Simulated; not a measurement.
# Geometry relaxation of Ni

The run: geometry relaxation of Ni (slab, 6 atoms in the cell). Method and program: DFT, PBE, all-electron LAPW, scalar-relativistic.

The run did not end well. It belongs to a series of runs on one base structure; here: atoms relaxed, LAPW. Figures and captions count atoms from 1; the log counts them from 0 in places.

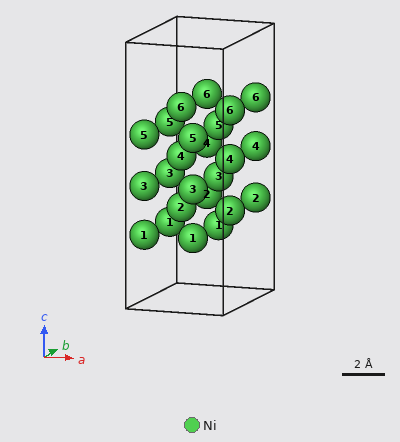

Fig. 1: The structure as given in the input (spheres-only view of the 2 × 2 repeat of the cell, with the vacuum cut short, seen slightly off an axis; atoms are numbered from 1 in the order of the input).

Input file
```yaml
crystal:
  lattice:
    - [2.4880369134, 0.0, 0.0]
    - [0.0, 3.5186155466, 0.0]
    - [0.0, 0.0, 22.2201]
  atoms:
    - { symbol: Ni, position: [0.25, 0.25, 0.3647376777], spin: 1.0 }
    - { symbol: Ni, position: [0.75, 0.75, 0.4150258302], spin: 1.0 }
    - { symbol: Ni, position: [0.25, 0.25, 0.4719347685], spin: 1.0 }
    - { symbol: Ni, position: [0.75, 0.75, 0.5280652205], spin: 1.0 }
    - { symbol: Ni, position: [0.25, 0.25, 0.5849741595], spin: 1.0 }
    - { symbol: Ni, position: [0.75, 0.75, 0.6352623436], spin: 1.0 }
magnetization:
  spin_polarized: true
kpoints:
  mp_grid: { grid: [15, 10, 1] }
scf:
  occupations: { method: fermi_dirac, width: 0.05 }
hamiltonian:
  xc: pbe
  pseudopotentials: { kind: all_electron, lapw: { basis_error: 0.001 } }
output:
  forces: true
  stress: true
  eigenvalues: true
relax:
  f_tol: 0.01
  max_steps: 12
efield:
  axis: 3
  amplitude: 0
  dipole_correction: true
```

Run on 3 threads of Arm Neoverse V1, 24 GiB of memory available, shared host.

Command:
```bash
dft run input.yaml --threads 3 --pin off --max-ram 9216MiB --backend cpu --events-out ev --progress --plain --runs-dir out
```

Log
```
The last accepted step is kept in [file] (removed where the run ends without a failure and the disk answers)
LAPW: plane waves up to 9.843 Å⁻¹, error target 1.0e-3 eV per atom; small_component_spin mean_spin; Ni in spheres of 1.155 Å, 18 of its electrons in bands, Dirac shells [] (how accurate: hamiltonian.pseudopotentials.lapw.basis_error, Limitations)
Engine: dft, aarch64-unknown-linux-gnu
Pseudopotentials: kind: all_electron
Pseudopotential: Ni, LAPW, valence charge 18, lapw/all_electron/scalar/gaussian/Ni, Koelling and Harmon's equation, gaussian nucleus
Functional definition: PBE
  parameter kappa = 0.804
  parameter beta = 0.06672455060314922
  exchange = pbe_x(kappa = kappa, mu = beta*pi^2/3)
  correlation = pbe_c(beta = beta)
Crystal: 6 atoms, lattice volume = 194.525 Å³
Basis set: ecut = 369.14320669754267 eV, 3141 PW (Γ), exchange–correlation at level 2
Bands: 69, of which v1, the nominal top of the filled ones, is band 54 counted from 1 (53 counted from 0)
Symmetry: 4 space group operations
k-points: 48 of 150
Non-local potential: Ni, projectors of the file, none
Initial density: superposition of atomic densities (neutral atoms: chi_scale 0, normalization atom)
Starting moments: Σ|m| = 6 μB on 6 of 6 sites
Initial wavefunctions: plane waves of lowest kinetic energy (no species holds an atomic orbital)
Functional: x = pbe(κ = 0.804, μ = 0.2195149727645171), c = pbe(β = 0.06672455060314922)
iter 1 solved again at ethr=1.06e-2 eV; its pass at ethr=1.00e-1 eV (dr2=1.14e1 eV) is discarded
SCF iter   1: F=—  HF=-248296.134723 eV  |F-HF|=—  |Δ(HF+E_count)|=         —  Δρ=1.64e-2 (↑9.44e-3 ↓1.64e-2)  dr2=1.15e1  dr2_m=1.18e-1  M=4.438 μB ∫|m|=4.781 μB  β_m=1.00  ethr=1.06e-2  p=0.000 e·Å  D=4.53e-14 V/Å  ΔV_dip=-0.00 eV  dr2_dipole=1.77e-12  V_vac-E_F(+/−)=8.66/8.66 eV  ⟨swp⟩=2.1  Hψ=43619  notcnv=0
Mixer restart at iter 1: flushing history
efield: sawtooth ramp at fractional position 0.9500 (placed from the atoms, in the widest stretch of the axis that holds none; the zero of the levels goes with the place), width 0.1000; the density the first Hamiltonian is built on has a dipole p = -0.000 e·Å; the dipole correction subtracts the counter field D = -7.88e-13 V/Å, which shifts the + side's vacuum level by +0.00 eV against the − side's; the planar-averaged density in the ramp window peaks in size at 3.8e-7 e/Å³
preconditioner: auto → LDOS  [metal: Δε(μ)=0.006 eV  Ē_g=8.452 eV  σ=0.050 eV  W_gap=0.03  n_scr=42 (ndim 8)  ℏωp=20.6 eV  f_vac=0.596  D(μ)=13.11/eV (n_scr^D=144)]
spin=Collinear: LDOS preconditioning applied to the charge; magnetization (m = ρ↑ − ρ↓) channel mixes plain (no charge-response kernel on spin).
SCF iter   2: F=—  HF=-248295.183863 eV  |F-HF|=—  |Δ(HF+E_count)|=   9.51e-1  Δρ=8.26e-3 (↑6.13e-3 ↓8.26e-3)  dr2=5.07e0  dr2_m=5.47e-3  M=4.167 μB ∫|m|=4.686 μB  β_m=0.40  ethr=1.06e-2  p=-0.000 e·Å  D=-1.74e-8 V/Å  ΔV_dip=0.00 eV  dr2_dipole=1.37e-12  V_vac-E_F(+/−)=7.19/7.19 eV  ⟨swp⟩=2.3  Hψ=19809  notcnv=0
density mixer auto → msr1: a metal under ldos (density of states about μ 3.32 of a free-electron gas's, 42 screened modes)
SCF iter   3: F=—  HF=-248294.587136 eV  |F-HF|=—  |Δ(HF+E_count)|=   5.97e-1  Δρ=5.68e-3 (↑5.68e-3 ↓3.46e-3)  dr2=5.19e-1  dr2_m=2.09e-2  M=3.975 μB ∫|m|=4.615 μB  β_m=0.67  ethr=4.70e-3  p=-0.000 e·Å  D=-1.70e-8 V/Å  ΔV_dip=0.00 eV  dr2_dipole=4.55e-13  V_vac-E_F(+/−)=5.16/5.16 eV  ⟨swp⟩=3.0  Hψ=20267  notcnv=0  defer=4
SCF iter   4: F=—  HF=-248294.689119 eV  |F-HF|=—  |Δ(HF+E_count)|=         —  Δρ=2.05e-3 (↑2.05e-3 ↓1.27e-3)  dr2=7.87e-2  dr2_m=1.28e-3  M=4.095 μB ∫|m|=4.649 μB  β_m=0.61  ethr=4.80e-4  p=-0.000 e·Å  D=-2.84e-8 V/Å  ΔV_dip=0.00 eV  dr2_dipole=3.10e-14  V_vac-E_F(+/−)=4.70/4.70 eV  ⟨swp⟩=3.0  Hψ=20046  notcnv=0  defer=2
the basis was enlarged: its passes take 3.2 MiB over the memory plan, 3 of 3 planned eigensolver slots
SCF iter   5: F=—  HF=-248294.694809 eV  |F-HF|=—  |Δ(HF+E_count)|=         —  Δρ=1.67e-3 (↑1.67e-3 ↓7.31e-4)  dr2=5.45e-2  dr2_m=1.87e-3  M=4.121 μB ∫|m|=4.670 μB  β_m=0.61  ethr=7.29e-5  p=0.000 e·Å  D=1.74e-8 V/Å  ΔV_dip=-0.00 eV  dr2_dipole=7.33e-14  V_vac-E_F(+/−)=4.51/4.51 eV  ⟨swp⟩=2.1  Hψ=19627  notcnv=0  defer=2
SCF iter   6: F=—  HF=-248294.693955 eV  |F-HF|=—  |Δ(HF+E_count)|=   8.54e-4  Δρ=1.04e-3 (↑1.04e-3 ↓5.20e-4)  dr2=9.48e-3  dr2_m=6.76e-4  M=4.117 μB ∫|m|=4.674 μB  β_m=0.81  ethr=5.05e-5  p=-0.000 e·Å  D=-7.92e-9 V/Å  ΔV_dip=0.00 eV  dr2_dipole=8.35e-14  V_vac-E_F(+/−)=4.36/4.36 eV  ⟨swp⟩=2.5  Hψ=19044  notcnv=0  defer=1
SCF iter   7: F=—  HF=-248294.695520 eV  |F-HF|=—  |Δ(HF+E_count)|=   1.56e-3  Δρ=4.85e-4 (↑4.85e-4 ↓3.87e-4)  dr2=6.43e-3  dr2_m=1.49e-5  M=4.109 μB ∫|m|=4.688 μB  β_m=0.71  ethr=8.78e-6  p=0.000 e·Å  D=4.76e-8 V/Å  ΔV_dip=-0.00 eV  dr2_dipole=1.11e-12  V_vac-E_F(+/−)=4.41/4.41 eV  ⟨swp⟩=2.0  Hψ=18662  notcnv=0
SCF iter   8: F=—  HF=-248294.695816 eV  |F-HF|=—  |Δ(HF+E_count)|=   2.97e-4  Δρ=3.69e-4 (↑2.82e-4 ↓3.69e-4)  dr2=2.88e-3  dr2_m=4.78e-6  M=4.108 μB ∫|m|=4.692 μB  β_m=0.86  ethr=5.96e-6  p=-0.000 e·Å  D=-6.75e-8 V/Å  ΔV_dip=0.00 eV  dr2_dipole=2.53e-12  V_vac-E_F(+/−)=4.39/4.39 eV  ⟨swp⟩=2.0  Hψ=18653  notcnv=0
SCF iter   9: F=—  HF=-248294.696476 eV  |F-HF|=—  |Δ(HF+E_count)|=   6.59e-4  Δρ=2.05e-4 (↑1.45e-4 ↓2.05e-4)  dr2=7.17e-4  dr2_m=9.38e-6  M=4.112 μB ∫|m|=4.702 μB  β_m=0.74  ethr=2.67e-6  p=-0.000 e·Å  D=-1.30e-7 V/Å  ΔV_dip=0.00 eV  dr2_dipole=7.70e-11  V_vac-E_F(+/−)=4.42/4.42 eV  ⟨swp⟩=2.2  Hψ=18697  notcnv=0
SCF iter  10: F=—  HF=-248294.696413 eV  |F-HF|=—  |Δ(HF+E_count)|=   6.30e-5  Δρ=1.03e-4 (↑1.03e-4 ↓7.79e-5)  dr2=1.91e-4  dr2_m=5.31e-6  M=4.110 μB ∫|m|=4.702 μB  β_m=0.87  ethr=6.64e-7  p=-0.000 e·Å  D=-1.91e-7 V/Å  ΔV_dip=0.00 eV  dr2_dipole=1.54e-11  V_vac-E_F(+/−)=4.42/4.42 eV  ⟨swp⟩=2.0  Hψ=18582  notcnv=0
SCF iter  11: F=—  HF=-248294.696436 eV  |F-HF|=—  |Δ(HF+E_count)|=   2.35e-5  Δρ=5.98e-5 (↑5.98e-5 ↓4.07e-5)  dr2=3.20e-5  dr2_m=9.69e-7  M=4.110 μB ∫|m|=4.700 μB  β_m=0.93  ethr=1.76e-7  p=-0.000 e·Å  D=-1.31e-7 V/Å  ΔV_dip=0.00 eV  dr2_dipole=1.57e-10  V_vac-E_F(+/−)=4.42/4.42 eV  ⟨swp⟩=2.0  Hψ=18587  notcnv=0
SCF iter  12: F=—  HF=-248294.696448 eV  |F-HF|=—  |Δ(HF+E_count)|=   1.13e-5  Δρ=3.65e-5 (↑3.50e-5 ↓3.65e-5)  dr2=2.14e-5  dr2_m=6.33e-7  M=4.110 μB ∫|m|=4.698 μB  β_m=0.87  ethr=2.96e-8  p=0.000 e·Å  D=7.80e-8 V/Å  ΔV_dip=-0.00 eV  dr2_dipole=1.17e-10  V_vac-E_F(+/−)=4.42/4.42 eV  ⟨swp⟩=2.9  Hψ=18896  notcnv=0
SCF iter  13: F=—  HF=-248294.696454 eV  |F-HF|=—  |Δ(HF+E_count)|=   5.97e-6  Δρ=2.87e-5 (↑2.15e-5 ↓2.87e-5)  dr2=3.18e-5  dr2_m=9.73e-8  M=4.110 μB ∫|m|=4.697 μB  β_m=0.65  ethr=1.99e-8  p=-0.000 e·Å  D=-1.07e-7 V/Å  ΔV_dip=0.00 eV  dr2_dipole=1.45e-10  V_vac-E_F(+/−)=4.43/4.43 eV  ⟨swp⟩=2.9  Hψ=19059  notcnv=0
SCF iter  14: F=—  HF=-248294.696450 eV  |F-HF|=—  |Δ(HF+E_count)|=   3.73e-6  Δρ=1.75e-5 (↑1.68e-5 ↓1.75e-5)  dr2=7.34e-6  dr2_m=3.59e-9  M=4.110 μB ∫|m|=4.697 μB  β_m=0.83  ethr=1.99e-8  p=-0.000 e·Å  D=-5.81e-9 V/Å  ΔV_dip=0.00 eV  dr2_dipole=1.18e-12  V_vac-E_F(+/−)=4.43/4.43 eV  ⟨swp⟩=2.0  Hψ=18569  notcnv=0
SCF iter  15: F=—  HF=-248294.696451 eV  |F-HF|=—  |Δ(HF+E_count)|=   1.08e-6  Δρ=1.29e-5 (↑1.07e-5 ↓1.29e-5)  dr2=4.57e-6  dr2_m=2.75e-8  M=4.110 μB ∫|m|=4.696 μB  β_m=0.82  ethr=6.80e-9  p=-0.000 e·Å  D=-1.42e-8 V/Å  ΔV_dip=0.00 eV  dr2_dipole=8.58e-14  V_vac-E_F(+/−)=4.43/4.43 eV  ⟨swp⟩=2.0  Hψ=18567  notcnv=0
SCF iter  16: F=—  HF=-248294.696452 eV  |F-HF|=—  |Δ(HF+E_count)|=   7.24e-7  Δρ=6.54e-6 (↑4.58e-6 ↓6.54e-6)  dr2=7.25e-7  dr2_m=3.49e-9  M=4.110 μB ∫|m|=4.697 μB  β_m=0.76  ethr=4.23e-9  p=-0.000 e·Å  D=-4.11e-8 V/Å  ΔV_dip=0.00 eV  dr2_dipole=5.37e-11  V_vac-E_F(+/−)=4.43/4.43 eV  ⟨swp⟩=2.0  Hψ=18573  notcnv=0
SCF iter  17: F=-248294.696450 eV  HF=-248294.696452 eV  |F-HF|=1.88e-6  |Δ(HF+E_count)|=   8.17e-8  Δρ=8.69e-6 (↑1.82e-6 ↓8.69e-6)  dr2=1.19e-6  dr2_m=2.34e-8  M=4.110 μB ∫|m|=4.697 μB  ethr=6.71e-10  p=0.000 e·Å  D=1.40e-8 V/Å  ΔV_dip=-0.00 eV  dr2_dipole=9.07e-12  V_vac-E_F(+/−)=4.43/4.43 eV  ⟨swp⟩=2.1  Hψ=18581  notcnv=0
SCF 1 converged in 17 iterations: F = -248294.696450 eV  dr2 = 1.19e-6
relax step   1: F+E_penalty+E_count = -248294.69644981 eV  Δ(F+E_penalty+E_count) = +0.000e0 eV  max|allowed force component| = 5.215e-3 eV/Å  Δτ_max = 0.0000 Å  (17 SCF iters, dr2 threshold 2.50e-6 eV, accepted)
Initial density: handed on by an earlier stage of this run
Starting moments: Σ|m| = 6 μB on 6 of 6 sites; this step starts from the density that it was given
Initial wavefunctions: those handed on with the density
iter 1 solved again at ethr=3.26e-11 eV; its pass at ethr=1.00e-1 eV (dr2=3.52e-8 eV) is discarded
SCF iter   1: F=—  HF=-248294.696452 eV  |F-HF|=—  |Δ(HF+E_count)|=         —  Δρ=1.67e-6 (↑1.02e-6 ↓1.67e-6)  dr2=3.54e-8  dr2_m=1.93e-9  M=4.110 μB ∫|m|=4.697 μB  β_m=1.00  ethr=3.26e-11  p=0.000 e·Å  D=1.40e-8 V/Å  ΔV_dip=-0.00 eV  dr2_dipole=1.05e-11  V_vac-E_F(+/−)=4.43/4.43 eV  ⟨swp⟩=2.0  Hψ=26531  notcnv=0
efield: sawtooth ramp at fractional position 0.9500 (handed on by an earlier solve), width 0.1000; the density the first Hamiltonian is built on has a dipole p = 0.000 e·Å; the dipole correction subtracts the counter field D = 1.40e-8 V/Å, which shifts the + side's vacuum level by -0.00 eV against the − side's; the planar-averaged density in the ramp window peaks in size at 2.1e-7 e/Å³
preconditioner: auto → LDOS  [metal: Δε(μ)=0.009 eV  Ē_g=7.326 eV  σ=0.050 eV  W_gap=0.04  n_scr=12 (ndim 8)  ℏωp=20.6 eV  f_vac=0.610  D(μ)=10.17/eV (n_scr^D=80)]
spin=Collinear: LDOS preconditioning applied to the charge; magnetization (m = ρ↑ − ρ↓) channel mixes plain (no charge-response kernel on spin).
SCF iter   2: F=—  HF=-248294.696452 eV  |F-HF|=—  |Δ(HF+E_count)|=   7.07e-9  Δρ=9.66e-7 (↑5.32e-7 ↓9.66e-7)  dr2=1.69e-8  dr2_m=1.73e-10  M=4.110 μB ∫|m|=4.697 μB  β_m=0.36  ethr=3.26e-11  p=-0.000 e·Å  D=-6.29e-9 V/Å  ΔV_dip=0.00 eV  dr2_dipole=3.96e-13  V_vac-E_F(+/−)=4.43/4.43 eV  ⟨swp⟩=2.0  Hψ=18563  notcnv=0
density mixer auto → msr1: a metal under ldos (density of states about μ 3.45 of a free-electron gas's, 42 screened modes)
SCF iter   3: F=—  HF=-248294.696452 eV  |F-HF|=—  |Δ(HF+E_count)|=   7.01e-9  Δρ=7.02e-7 (↑4.19e-7 ↓7.02e-7)  dr2=9.18e-9  dr2_m=8.55e-11  M=4.110 μB ∫|m|=4.697 μB  β_m=0.68  ethr=1.56e-11  p=-0.000 e·Å  D=-7.25e-9 V/Å  ΔV_dip=0.00 eV  dr2_dipole=3.47e-14  V_vac-E_F(+/−)=4.43/4.43 eV  ⟨swp⟩=2.0  Hψ=18565  notcnv=0
SCF iter   4: F=—  HF=-248294.696452 eV  |F-HF|=—  |Δ(HF+E_count)|=   8.82e-9  Δρ=3.57e-7 (↑2.99e-7 ↓3.57e-7)  dr2=3.62e-9  dr2_m=1.49e-11  M=4.110 μB ∫|m|=4.697 μB  β_m=0.71  ethr=8.50e-12  p=-0.000 e·Å  D=-1.44e-8 V/Å  ΔV_dip=0.00 eV  dr2_dipole=8.05e-13  V_vac-E_F(+/−)=4.43/4.43 eV  ⟨swp⟩=2.9  Hψ=18939  notcnv=0
SCF iter   5: F=—  HF=-248294.696452 eV  |F-HF|=—  |Δ(HF+E_count)|=  2.91e-10  Δρ=3.18e-7 (↑2.92e-7 ↓3.18e-7)  dr2=3.15e-9  dr2_m=1.86e-12  M=4.110 μB ∫|m|=4.697 μB  β_m=0.86  ethr=4.44e-12 (applied; sched 3.36e-12)  p=0.000 e·Å  D=5.10e-9 V/Å  ΔV_dip=-0.00 eV  dr2_dipole=2.32e-12  V_vac-E_F(+/−)=4.43/4.43 eV  ⟨swp⟩=2.7  Hψ=18709  notcnv=0
SCF iter   6: F=—  HF=-248294.696452 eV  |F-HF|=—  |Δ(HF+E_count)|=   2.01e-9  Δρ=2.76e-7 (↑2.68e-7 ↓2.76e-7)  dr2=2.36e-9  dr2_m=6.14e-12  M=4.110 μB ∫|m|=4.697 μB  β_m=0.93  ethr=4.39e-12 (applied; sched 2.92e-12)  p=-0.000 e·Å  D=-1.84e-8 V/Å  ΔV_dip=0.00 eV  dr2_dipole=3.98e-12  V_vac-E_F(+/−)=4.43/4.43 eV  ⟨swp⟩=2.3  Hψ=18593  notcnv=0
SCF iter   7: F=—  HF=-248294.696452 eV  |F-HF|=—  |Δ(HF+E_count)|=  5.24e-10  Δρ=2.68e-7 (↑2.34e-7 ↓2.68e-7)  dr2=2.27e-9  dr2_m=4.62e-12  M=4.110 μB ∫|m|=4.697 μB  β_m=0.96  ethr=4.39e-12 (applied; sched 2.19e-12)  p=0.000 e·Å  D=4.34e-8 V/Å  ΔV_dip=-0.00 eV  dr2_dipole=4.04e-11  V_vac-E_F(+/−)=4.43/4.43 eV  ⟨swp⟩=2.0  Hψ=18565  notcnv=0
SCF iter   8: F=—  HF=-248294.696452 eV  |F-HF|=—  |Δ(HF+E_count)|=   2.56e-9  Δρ=2.20e-7 (↑1.43e-7 ↓2.20e-7)  dr2=1.48e-9  dr2_m=1.38e-11  M=4.110 μB ∫|m|=4.697 μB  β_m=0.86  ethr=4.39e-12 (applied; sched 2.10e-12)  p=-0.000 e·Å  D=-1.45e-7 V/Å  ΔV_dip=0.00 eV  dr2_dipole=3.12e-10  V_vac-E_F(+/−)=4.43/4.43 eV  ⟨swp⟩=2.0  Hψ=18563  notcnv=0
```

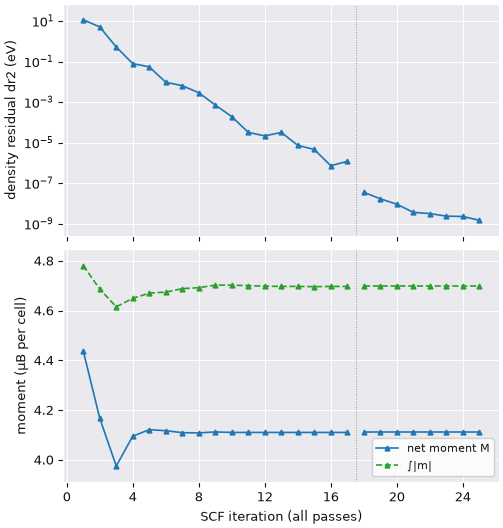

Fig. 2: Convergence of the self-consistent field: density residual dr2 and magnetic moment against the SCF iteration. Dotted lines part the SCF passes that the log prints in full. The net moment goes from 4.4 to 4.1 μB per cell.

What the run reported

| quantity | value |
| --- | --- |
| outcome | stopped at the time limit |
| wall time | 15 min (CPU time 44 min) |
| peak memory | 2.1 GiB |

What went wrong

The run was cut off by its time limit, so the output is incomplete.
